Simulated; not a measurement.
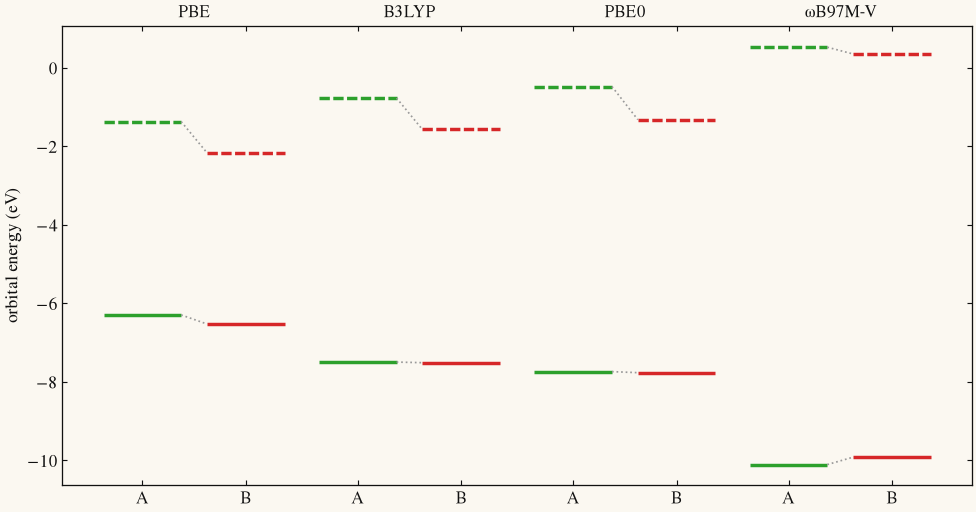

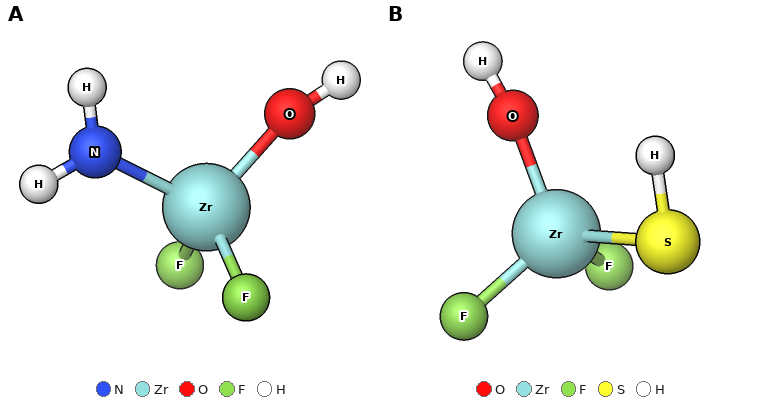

One change: A, ZrNH₃OF₂ (SMILES [NH2][Zr]([OH])([F])[F]), becomes B, ZrH₂SOF₂ (SMILES [OH][Zr]([F])([F])[SH]). NH₂ on Zr is replaced by SH. HOMO (solid) and LUMO (dashed) computed in def2-TZVPP at PBE0-D4/def2-TZVP geometries, both minima by their frequencies, gas phase. Empty levels above zero depend strongly on the basis.

What does the change do to HOMO and LUMO?

PBE: the HOMO falls by 0.23 eV, the LUMO falls by 0.80 eV, and the separation goes from 4.92 to 4.36 eV. B3LYP: the HOMO falls by 0.02 eV, the LUMO falls by 0.80 eV, and the separation goes from 6.72 to 5.94 eV. PBE0: the HOMO falls by 0.03 eV, the LUMO falls by 0.84 eV, and the separation goes from 7.26 to 6.45 eV. ωB97M-V: the HOMO rises by 0.19 eV, the LUMO falls by 0.17 eV, and the separation goes from 10.63 to 10.27 eV.

Do the functionals agree on the effect?

Not on every direction; the HOMO shift lies between −0.23 and 0.19 eV and the LUMO shift between −0.84 and −0.17 eV, while the separations themselves differ by up to 5.9 eV between functionals.

Known limits of this run: core potentials past krypton.
